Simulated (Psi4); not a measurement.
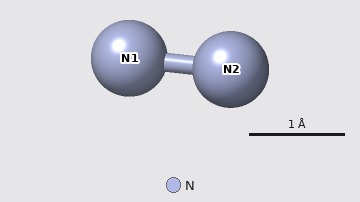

Figure 1. The starting structure (ball-and-stick view, seen at a tilt; atoms are numbered from 1 in the order of the input).

**Molecular dynamics, with input and output: N₂ (part 1 of 2)**

The run: molecular dynamics of N₂. Method and program: CAM-B3LYP/def2-SVP, RKS (Psi4 1.11).

The geometry comes from this level: PBE0-D4/def2-TZVP.

**Input file (run.py)**
```python
import numpy as np
from ase.calculators.psi4 import Psi4
from ase import Atoms
from ase import units
from ase.md.velocitydistribution import MaxwellBoltzmannDistribution, Stationary
from ase.md.verlet import VelocityVerlet

a = Atoms(['N', 'N'], positions=[
    [0.465500, -0.150300, 0.239800],
    [-0.465500, 0.150300, -0.239800],
])
calc = Psi4(atoms=a, method='cam-b3lyp', basis='def2-SVP', memory='1600MB', num_threads=1, charge=0, multiplicity=1, label='n2')
a.calc = calc

MaxwellBoltzmannDistribution(a, temperature_K=100.0, rng=np.random.default_rng(970))
Stationary(a)
dyn = VelocityVerlet(a, 1.0 * units.fs)
def show():
    ep, ek = a.get_potential_energy(), a.get_kinetic_energy()
    print(f'step {dyn.nsteps:3d}  Epot {ep:14.6f}  Ekin {ek:9.6f}  Etot {ep + ek:14.6f} eV  T {a.get_temperature():7.1f} K')
dyn.attach(show)
dyn.run(40)
```

Launched with:
```bash
python run.py
```

**The program's output**
```
gradient() will perform analytic gradient computation.

   => Loading Basis Set <=

    Name: DEF2-SVP
    Role: ORBITAL
    Keyword: BASIS

         ---------------------------------------------------------
                                   SCF
                              RKS Reference
                        1 Threads,   1525 MiB Core
         ---------------------------------------------------------

  ==> Geometry <==

    Molecular point group: c1
    Full point group: D_inf_h

    Geometry (in Angstrom), charge = 0, multiplicity = 1:

       Center              X                  Y                   Z               Mass
    ------------   -----------------  -----------------  -----------------  -----------------
         N            0.488268952698    -0.143170409617     0.202732527348    14.003074004430
         N           -0.488268952698     0.143170409617    -0.202732527348    14.003074004430

  Running in c1 symmetry.

  Rotational constants: A = ************  B =      2.00639  C =      2.00639 [cm^-1]
  Rotational constants: A = ************  B =  60149.99506  C =  60149.99506 [MHz]
  Nuclear repulsion =   23.670264194325622

  Charge       = 0
  Multiplicity = 1
  Electrons    = 14
  Nalpha       = 7
  Nbeta        = 7

  ==> Algorithm <==

  SCF Algorithm Type is DF.
  DIIS enabled.
  MOM disabled.
  Fractional occupation disabled.
  Guess Type is SAD.
  Energy threshold   = 1.00e-08
  Density threshold  = 1.00e-08
  Integral threshold = 1.00e-12

  ==> Primary Basis <==

  Basis Set: DEF2-SVP
    Blend: DEF2-SVP
    Number of shells: 12
    Number of basis functions: 28
    Number of Cartesian functions: 30
    Spherical Harmonics?: true
    Max angular momentum: 2

  ==> DFT Potential <==

   => LibXC <=

    Version 7.1.2

   => Composite Functional: CAM-B3LYP <=

    CAM-B3LYP Hyb-GGA Exchange-Correlation Functional

    Deriv               =              1
    GGA                 =           TRUE
    Meta                =          FALSE

    Exchange Hybrid     =           TRUE
    MP2 Hybrid          =          FALSE

   => Exchange Functionals <=

    0.3500         Becke 88 [omega = 0.3300]
    0.4600   Short-range recipe for B88 functional - erf [omega = 0.3300]

   => Exact (HF) Exchange <=

    0.4600            HF,LR [omega = 0.3300]
    0.1900               HF

   => Correlation Functionals <=

    0.1900   Vosko, Wilk & Nusair (VWN5)
    0.8100   Lee, Yang & Parr

   => LibXC Density Thresholds  <==

    XC_HYB_GGA_XC_CAM_B3LYP:  1.00E-14

   => Molecular Quadrature <=

    Radial Scheme          =       TREUTLER
    Pruning Scheme         =           NONE
    Nuclear Scheme         =       TREUTLER

    Blocking Scheme        =         OCTREE
    BS radius alpha        =              1
    Pruning alpha          =              1
    Radial Points          =             75
    Spherical Points       =            302
    Total Points           =          41920
    Total Blocks           =            384
    Max Points             =            252
    Max Functions          =             28
    Weights Tolerance      =       1.00E-15

   => Loading Basis Set <=

    Name: (DEF2-SVP AUX)
    Role: JKFIT
    Keyword: DF_BASIS_SCF

  ==> Integral Setup <==

  DFHelper Memory: AOs need 0.003 GiB; user supplied 1.085 GiB.
  SCF_SUBTYPE=INCORE selected. In-core MEM_DF algorithm will be used.
  Using in-core AOs.

  ==> MemDFJK: Density-Fitted J/K Matrices <==

    J tasked:                   Yes
    K tasked:                   Yes
    wK tasked:                  Yes
    Omega:                3.300E-01
    Memory [MiB]:              1110
    Algorithm:                 Core
    Schwarz Cutoff:           1E-12
    Mask sparsity (%):       0.0000
    Fitting Condition:        1E-10

   => Auxiliary Basis Set <=

  Basis Set: (DEF2-SVP AUX)
    Blend: DEF2-UNIVERSAL-JKFIT
    Number of shells: 50
    Number of basis functions: 154
    Number of Cartesian functions: 186
    Spherical Harmonics?: true
    Max angular momentum: 4

  Cached 100.0% of DFT collocation blocks in 0.033 [GiB].

  Minimum eigenvalue in the overlap matrix is 4.8535402006E-03.
  Reciprocal condition number of the overlap matrix is 1.4517535374E-03.
    Using symmetric orthogonalization.

  ==> Pre-Iterations <==

  SCF Guess: Superposition of Atomic Densities via on-the-fly atomic UHF (no occupation information).

   -------------------------
    Irrep   Nso     Nmo
   -------------------------
     A         28      28
   -------------------------
    Total      28      28
   -------------------------

  ==> Iterations <==

                           Total Energy        Delta E     RMS |[F,P]|

   @DF-RKS iter SAD:  -108.79807868492510   -1.08798e+02   0.00000e+00
   @DF-RKS iter   1:  -109.37862978234153   -5.80551e-01   6.03245e-03 ADIIS/DIIS
   @DF-RKS iter   2:  -109.39118291633422   -1.25531e-02   2.81826e-03 ADIIS/DIIS
   @DF-RKS iter   3:  -109.39431726594469   -3.13435e-03   1.93248e-04 ADIIS/DIIS
   @DF-RKS iter   4:  -109.39432764300508   -1.03771e-05   1.99661e-05 DIIS
   @DF-RKS iter   5:  -109.39432786656378   -2.23559e-07   1.06700e-06 DIIS
   @DF-RKS iter   6:  -109.39432786727158   -7.07800e-10   5.29481e-08 DIIS
   @DF-RKS iter   7:  -109.39432786727347   -1.89004e-12   3.04236e-09 DIIS
  Energy and wave function converged.

  ==> Post-Iterations <==

   Electrons on quadrature grid:
      Ntotal   =   14.0000009018 ; deviation = 9.018e-07

    Orbital Energies [Eh]
    ---------------------

    Doubly Occupied:

       1A    -14.506452     2A    -14.504809     3A     -1.199788
       4A     -0.611415     5A     -0.536342     6A     -0.536342
       7A     -0.500962

    Virtual:

       8A      0.039488     9A      0.039488    10A      0.562569
      11A      0.580588    12A      0.690472    13A      0.699258
      14A      0.699258    15A      0.718906    16A      0.849551
      17A      0.849551    18A      1.159236    19A      1.895628
      20A      1.895628    21A      1.923129    22A      1.923129
      23A      2.408946    24A      2.408947    25A      2.769559
      26A      3.137774    27A      3.137774    28A      3.493800

    Final Occupation by Irrep:
              A
    DOCC [     7 ]
    NA   [     7 ]
    NB   [     7 ]

  @DF-RKS Final Energy:  -109.39432786727347

   => Energetics <=

    Nuclear Repulsion Energy =             23.6702641943256218
    One-Electron Energy =                -194.4386635090612288
    Two-Electron Energy =                  71.4192001293791066
    DFT Exchange-Correlation Energy =     -10.0451286819169781
    Empirical Dispersion Energy =           0.0000000000000000
    VV10 Nonlocal Energy =                  0.0000000000000000
    Total Energy =                       -109.3943278672734749

Computation Completed

Properties will be evaluated at   0.000000,   0.000000,   0.000000 [a0]

Properties computed using the SCF density matrix

 Multipole Moments:

 ------------------------------------------------------------------------------------
     Multipole            Electronic (a.u.)      Nuclear  (a.u.)        Total (a.u.)
 ------------------------------------------------------------------------------------

 L = 1.  Multiply by 2.5417464519 to convert [e a0] to [Debye]
 Dipole X            :          0.0000000            0.0000000            0.0000000
 Dipole Y            :         -0.0000000            0.0000000           -0.0000000
 Dipole Z            :          0.0000000           -0.0000000            0.0000000
 Magnitude           :                                                    0.0000000

 ------------------------------------------------------------------------------------

	total time  =          1 seconds =       0.02 minutes

         ------------------------------------------------------------
                                   SCF GRAD
         ------------------------------------------------------------

  ==> Geometry <==

    Molecular point group: c1
    Full point group: D_inf_h

    Geometry (in Angstrom), charge = 0, multiplicity = 1:

       Center              X                  Y                   Z               Mass
    ------------   -----------------  -----------------  -----------------  -----------------
         N            0.488268952698    -0.143170409617     0.202732527348    14.003074004430
         N           -0.488268952698     0.143170409617    -0.202732527348    14.003074004430

  Nuclear repulsion =   23.670264194325622

  ==> Basis Set <==

  Basis Set: DEF2-SVP
    Blend: DEF2-SVP
    Number of shells: 12
    Number of basis functions: 28
    Number of Cartesian functions: 30
    Spherical Harmonics?: true
    Max angular momentum: 2

  ==> DFJKGrad: Density-Fitted SCF Gradients <==

    Gradient:                    1
    J tasked:                  Yes
    K tasked:                  Yes
    wK tasked:                 Yes
    Omega:               3.300E-01
    Integrals threads:           1
    Memory [MiB]:             1144
    Schwarz Cutoff:          1E-12
    Fitting Condition:       1E-10

   => Auxiliary Basis Set <=

  Basis Set: (DEF2-SVP AUX)
    Blend: DEF2-UNIVERSAL-JKFIT
    Number of shells: 50
    Number of basis functions: 154
    Number of Cartesian functions: 186
    Spherical Harmonics?: true
    Max angular momentum: 4

  ==> DFT Potential <==

   => LibXC <=

    Version 7.1.2

   => Composite Functional: CAM-B3LYP <=

    CAM-B3LYP Hyb-GGA Exchange-Correlation Functional

    Deriv               =              1
    GGA                 =           TRUE
    Meta                =          FALSE

    Exchange Hybrid     =           TRUE
    MP2 Hybrid          =          FALSE

   => Exchange Functionals <=

    0.3500         Becke 88 [omega = 0.3300]
    0.4600   Short-range recipe for B88 functional - erf [omega = 0.3300]

   => Exact (HF) Exchange <=

    0.4600            HF,LR [omega = 0.3300]
    0.1900               HF

   => Correlation Functionals <=

    0.1900   Vosko, Wilk & Nusair (VWN5)
    0.8100   Lee, Yang & Parr

   => LibXC Density Thresholds  <==

    XC_HYB_GGA_XC_CAM_B3LYP:  1.00E-14

   => Molecular Quadrature <=

    Radial Scheme          =       TREUTLER
    Pruning Scheme         =           NONE
    Nuclear Scheme         =       TREUTLER

    Blocking Scheme        =         OCTREE
    BS radius alpha        =              1
    Pruning alpha          =              1
    Radial Points          =             75
    Spherical Points       =            302
    Total Points           =          41920
    Total Blocks           =            384
    Max Points             =            252
    Max Functions          =             28
    Weights Tolerance      =       1.00E-15

  -Total Gradient:
     Atom            X                  Y                   Z
    ------   -----------------  -----------------  -----------------
       1       -0.000936839659     0.000274700514    -0.000388982091
       2        0.000936839658    -0.000274700514     0.000388982091

	total time  =          0 seconds =       0.00 minutes
```

**Standard output**
```
step   0  Epot   -2976.768027  Ekin  0.011414  Etot   -2976.756613 eV  T    44.1 K
step   1  Epot   -2976.771284  Ekin  0.014497  Etot   -2976.756786 eV  T    56.1 K
step   2  Epot   -2976.768694  Ekin  0.012072  Etot   -2976.756622 eV  T    46.7 K
step   3  Epot   -2976.762626  Ekin  0.006341  Etot   -2976.756284 eV  T    24.5 K
step   4  Epot   -2976.758156  Ekin  0.002109  Etot   -2976.756047 eV  T     8.2 K
step   5  Epot   -2976.758897  Ekin  0.002811  Etot   -2976.756086 eV  T    10.9 K
step   6  Epot   -2976.764254  Ekin  0.007882  Etot   -2976.756373 eV  T    30.5 K
step   7  Epot   -2976.769872  Ekin  0.013181  Etot   -2976.756692 eV  T    51.0 K
step   8  Epot   -2976.770983  Ekin  0.014209  Etot   -2976.756775 eV  T    55.0 K
step   9  Epot   -2976.766458  Ekin  0.009936  Etot   -2976.756522 eV  T    38.4 K
step  10  Epot   -2976.760184  Ekin  0.004042  Etot   -2976.756143 eV  T    15.6 K
step  11  Epot   -2976.757859  Ekin  0.001862  Etot   -2976.755998 eV  T     7.2 K
step  12  Epot   -2976.761642  Ekin  0.005409  Etot   -2976.756233 eV  T    20.9 K
step  13  Epot   -2976.768031  Ekin  0.011418  Etot   -2976.756614 eV  T    44.2 K
step  14  Epot   -2976.771284  Ekin  0.014498  Etot   -2976.756786 eV  T    56.1 K
step  15  Epot   -2976.768690  Ekin  0.012068  Etot   -2976.756622 eV  T    46.7 K
step  16  Epot   -2976.762621  Ekin  0.006337  Etot   -2976.756284 eV  T    24.5 K
step  17  Epot   -2976.758154  Ekin  0.002108  Etot   -2976.756047 eV  T     8.2 K
step  18  Epot   -2976.758899  Ekin  0.002814  Etot   -2976.756086 eV  T    10.9 K
step  19  Epot   -2976.764259  Ekin  0.007887  Etot   -2976.756373 eV  T    30.5 K
step  20  Epot   -2976.769875  Ekin  0.013184  Etot   -2976.756692 eV  T    51.0 K
step  21  Epot   -2976.770982  Ekin  0.014207  Etot   -2976.756774 eV  T    55.0 K
step  22  Epot   -2976.766453  Ekin  0.009931  Etot   -2976.756522 eV  T    38.4 K
step  23  Epot   -2976.760180  Ekin  0.004038  Etot   -2976.756142 eV  T    15.6 K
step  24  Epot   -2976.757860  Ekin  0.001862  Etot   -2976.755998 eV  T     7.2 K
step  25  Epot   -2976.761646  Ekin  0.005414  Etot   -2976.756233 eV  T    20.9 K
step  26  Epot   -2976.768036  Ekin  0.011422  Etot   -2976.756614 eV  T    44.2 K
step  27  Epot   -2976.771284  Ekin  0.014498  Etot   -2976.756786 eV  T    56.1 K
step  28  Epot   -2976.768686  Ekin  0.012064  Etot   -2976.756622 eV  T    46.7 K
step  29  Epot   -2976.762616  Ekin  0.006332  Etot   -2976.756284 eV  T    24.5 K
```

The Psi4 run behind this (2 atoms in its input) needed 26 s (wall time) on one thread of AMD EPYC 9R45 (Zen 5). The host was shared, so the time is rough.
